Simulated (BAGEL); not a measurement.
# HF/STO-3G (density fitting with qzvpp-jkfit) run of BCNClOF (SMILES O=C=NB(F)Cl)

What is the vertical ionisation energy of BCNClOF at HF/STO-3G (density fitting with qzvpp-jkfit)? 

Program for the calculation: BAGEL 1.2.2.

### Step 1. The molecule

BCNClOF has 6 atoms, charge 0, and is taken as a singlet. SMILES: `O=C=NB(F)Cl`. The shape is that of a PBE0-D4/def2-TZVP optimisation. This is one conformer, not always the lowest.

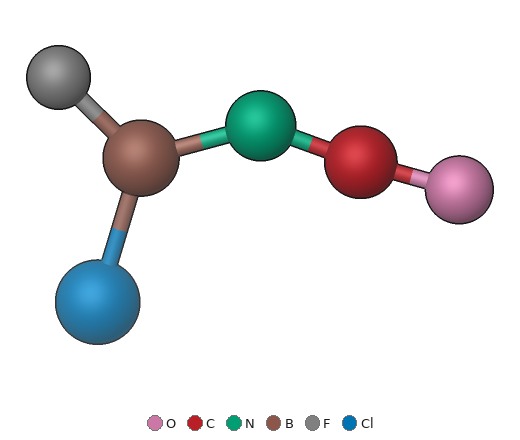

Viewed from a chosen angle; oxygen pink, carbon red, nitrogen teal, boron brown, fluorine grey, chlorine blue.

### Step 2. A single-point energy at HF/STO-3G (density fitting with qzvpp-jkfit)

File calc.json:

```json
{ "bagel" : [

{
  "title" : "molecule",
  "basis" : "sto-3g",
  "df_basis" : "qzvpp-jkfit",
  "angstrom" : true,
  "geometry" : [
    { "atom" : "O", "xyz" : [   -1.302300,   -2.201900,    0.522300 ] },
    { "atom" : "C", "xyz" : [   -0.638500,   -1.256000,    0.487600 ] },
    { "atom" : "N", "xyz" : [    0.081500,   -0.292400,    0.538600 ] },
    { "atom" : "B", "xyz" : [    0.530100,    0.836400,   -0.179100 ] },
    { "atom" : "F", "xyz" : [    1.398800,    1.646900,    0.382500 ] },
    { "atom" : "Cl", "xyz" : [   -0.027600,    1.203000,   -1.798000 ] }
  ]
},
{
  "title" : "hf"
},
{
  "title" : "print",
  "file" : "orbitals.molden",
  "orbitals" : true
}

]}
```

On the command line:

```sh
$ BAGEL_NUM_THREADS=1 BAGEL calc.json > calc.out
```

Log:

```text
* using 1 threads per process

  ===============================================================
  ===============================================================

  *** Geometry ***

  { "atom" : "O", "xyz" : [     -2.460990,     -4.160988,      0.987004 ] },
  { "atom" : "C", "xyz" : [     -1.206590,     -2.373496,      0.921430 ] },
  { "atom" : "N", "xyz" : [      0.154013,     -0.552556,      1.017806 ] },
  { "atom" : "B", "xyz" : [      1.001744,      1.580567,     -0.338450 ] },
  { "atom" : "F", "xyz" : [      2.643349,      3.112190,      0.722820 ] },
  { "atom" : "Cl", "xyz" : [     -0.052156,      2.273341,     -3.397728 ] },

  Number of auxiliary basis functions:      509

  Since a DF basis is specified, we compute 2- and 3-index integrals:
    o Being stored without compression. Storage requirement is 0.005 GB

  Number of basis functions:       34
  Number of electrons      :       52

    * METHOD: MOLECULE                             0.19

  *** RHF ***

  === Nuclear Repulsion ===
   238.3272797737

      * DIIS with orbital gradients will be used.

  === RHF iteration (sto-3g) ===
      0       -741.92802167          0.02210733           0.02
      1       -742.05168202          0.01263647           0.02
      2       -742.08951169          0.00275434           0.02
      3       -742.09178561          0.00065237           0.02
      4       -742.09196039          0.00014100           0.02
      5       -742.09197035          0.00003884           0.03
      6       -742.09197165          0.00001884           0.03
      7       -742.09197216          0.00000779           0.02
      8       -742.09197225          0.00000306           0.02
      9       -742.09197227          0.00000090           0.03
     10       -742.09197227          0.00000019           0.02
     11       -742.09197227          0.00000005           0.02
     12       -742.09197227          0.00000002           0.02
     13       -742.09197227          0.00000001           0.02
    * SCF iteration converged.

    * Permanent dipole moment:
           (   -0.077983,     0.182769,    -0.412936) a.u.

    * METHOD: HF                                   0.42

    * METHOD: PRINT                                0.00

  ===============================================================
```

Wall time 0.79 s (1 thread of Intel Xeon 6975P-C (Granite Rapids), shared host); peak memory 0.08 GiB.

### Step 3. The doublet cation at the same level

File hf.json:

```json
{ "bagel" : [

{
  "title" : "molecule",
  "basis" : "sto-3g",
  "df_basis" : "qzvpp-jkfit",
  "angstrom" : true,
  "geometry" : [
    { "atom" : "O", "xyz" : [   -1.302300,   -2.201900,    0.522300 ] },
    { "atom" : "C", "xyz" : [   -0.638500,   -1.256000,    0.487600 ] },
    { "atom" : "N", "xyz" : [    0.081500,   -0.292400,    0.538600 ] },
    { "atom" : "B", "xyz" : [    0.530100,    0.836400,   -0.179100 ] },
    { "atom" : "F", "xyz" : [    1.398800,    1.646900,    0.382500 ] },
    { "atom" : "Cl", "xyz" : [   -0.027600,    1.203000,   -1.798000 ] }
  ]
},
{ "title" : "uhf", "charge" : 1, "nopen" : 1 },
{ "title" : "print", "file" : "orbitals.molden", "orbitals" : true }

]}
```

On the command line:

```sh
$ BAGEL_NUM_THREADS=1 BAGEL hf.json > hf.out
```

Log:

```text
* using 1 threads per process

  ===============================================================
  ===============================================================

  *** Geometry ***

  { "atom" : "O", "xyz" : [     -2.460990,     -4.160988,      0.987004 ] },
  { "atom" : "C", "xyz" : [     -1.206590,     -2.373496,      0.921430 ] },
  { "atom" : "N", "xyz" : [      0.154013,     -0.552556,      1.017806 ] },
  { "atom" : "B", "xyz" : [      1.001744,      1.580567,     -0.338450 ] },
  { "atom" : "F", "xyz" : [      2.643349,      3.112190,      0.722820 ] },
  { "atom" : "Cl", "xyz" : [     -0.052156,      2.273341,     -3.397728 ] },

  Number of auxiliary basis functions:      509

  Since a DF basis is specified, we compute 2- and 3-index integrals:
    o Being stored without compression. Storage requirement is 0.005 GB

  Number of basis functions:       34
  Number of electrons      :       52

    * METHOD: MOLECULE                             0.16

  *** Open-shell HF ***

  === Nuclear Repulsion ===
   238.3272797737

      * DIIS with orbital gradients will be used.

  === UHF iteration (sto-3g) ===
      0       -741.53103730          0.04797176           0.06
      1       -741.68529344          0.03476505           0.05
      2       -741.72613955          0.02501803           0.05
      3       -741.77542257          0.00208249           0.05
      4       -741.77925499          0.00150107           0.05
      5       -741.78224139          0.00113970           0.05
      6       -741.78462340          0.00034806           0.05
      7       -741.78470229          0.00012597           0.05
      8       -741.78471039          0.00004267           0.06
      9       -741.78471440          0.00001081           0.07
     10       -741.78471502          0.00000492           0.05
     11       -741.78471517          0.00000194           0.06
     12       -741.78471520          0.00000131           0.05
     13       -741.78471521          0.00000108           0.06
     14       -741.78471521          0.00000105           0.05
     15       -741.78471521          0.00000104           0.05
     16       -741.78471521          0.00000105           0.05
     17       -741.78471521          0.00000104           0.06
     18       -741.78471521          0.00000100           0.06
     19       -741.78471521          0.00000094           0.06
     20       -741.78471520          0.00000080           0.06
     21       -741.78471519          0.00000063           0.04
     22       -741.78471519          0.00000048           0.05
     23       -741.78471518          0.00000030           0.06
     24       -741.78471518          0.00000015           0.06
     25       -741.78471518          0.00000009           0.05
     26       -741.78471518          0.00000007           0.05
     27       -741.78471518          0.00000005           0.05
     28       -741.78471518          0.00000004           0.05
     29       -741.78471518          0.00000003           0.05
     30       -741.78471518          0.00000003           0.05
     31       -741.78471518          0.00000003           0.05
     32       -741.78471518          0.00000003           0.05
     33       -741.78471518          0.00000002           0.06
     34       -741.78471518          0.00000002           0.04
     35       -741.78471518          0.00000002           0.05
     36       -741.78471518          0.00000002           0.05
     37       -741.78471518          0.00000001           0.04
     38       -741.78471518          0.00000001           0.05
    * SCF iteration converged.

    * S^2 (UHF) is 0.9500

    * Permanent dipole moment:
           (    0.591492,     1.818191,    -1.414366) a.u.

    * METHOD: UHF                                  2.19

    * METHOD: PRINT                                0.00

  ===============================================================
```

Run time: 2.5 s. Hardware: 1 thread of Intel Xeon 6975P-C (Granite Rapids), shared host; peak memory 0.08 GiB.

### Step 4. Summary of results

Level: HF/STO-3G (density fitting with qzvpp-jkfit).

```
                                          quantity          value
                     singlet BCNClOF: total energy  -742.09197 Eh
                    singlet BCNClOF: dipole moment         1.16 D
                      singlet BCNClOF: HOMO energy       -9.98 eV
                      singlet BCNClOF: LUMO energy        5.64 eV
                    singlet BCNClOF: HOMO–LUMO gap       15.61 eV
                      doublet cation: total energy  -741.78472 Eh
                              doublet cation: ⟨S²⟩          0.950
vertical ionisation energy (to the doublet cation)       8.361 eV
```

What this shows: The vertical ionisation energy comes to 8.36 eV (807 kJ/mol). −ε(HOMO) before ionisation, 9.98 eV, is 1.62 eV above this ionisation energy. In a minimal basis such a difference can be off by several eV, whatever the method. ⟨S²⟩ (doublet cation) is 0.95 where a pure doublet has 0.75: the reference is spin-contaminated.
